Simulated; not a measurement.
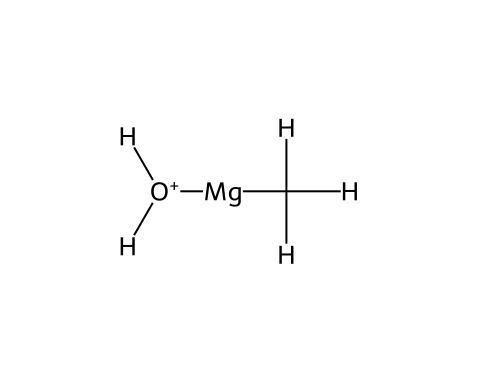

Simulated data, not a measurement (program: the program).

Skeletal drawing of a molecule. State: charge +1, singlet.

> Transcribe the drawing into SMILES.

[CH3][Mg][OH2+]

> What is the molecular formula?

CH5MgO, charge +1.

The PBE0-D4/def2-TZVP relaxation behind this (8 atoms in its input) needed 20 s (wall time) on 2 threads of Arm Neoverse V1. The host was shared, and the program was a development build.
